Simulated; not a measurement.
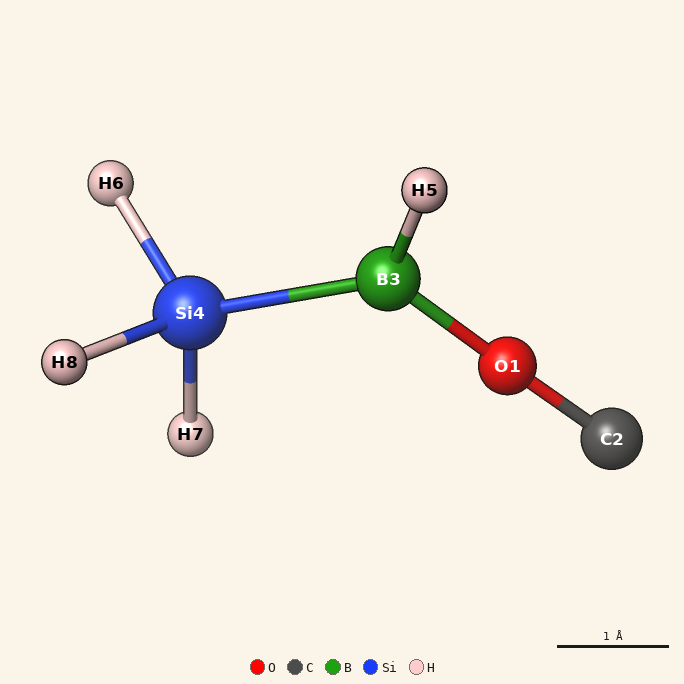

The view is orthographic, and the bar gives the scale. Charge −1, singlet. The computed structure is the end point of a PBE-D4/def2-SVPD optimisation. No frequency run is at hand to confirm it as a minimum.

Give an XYZ file in the frame of the picture: x to the right, y up, z towards the viewer, origin at the mean of the atomic positions.

```xyz
8
CH4BOSi
O    1.77  -0.41   0.05
C    2.71  -1.06  -0.36
B    0.70   0.38   0.55
Si  -1.09   0.07  -0.21
H    1.02   1.17   1.41
H   -1.80   1.24  -0.91
H   -1.09  -1.02  -1.27
H   -2.22  -0.37   0.74
```

Cost: the run behind this (8 atoms in its input) took 14 s on 2 threads of Arm Neoverse V2. The host was shared, and the program was a development build.
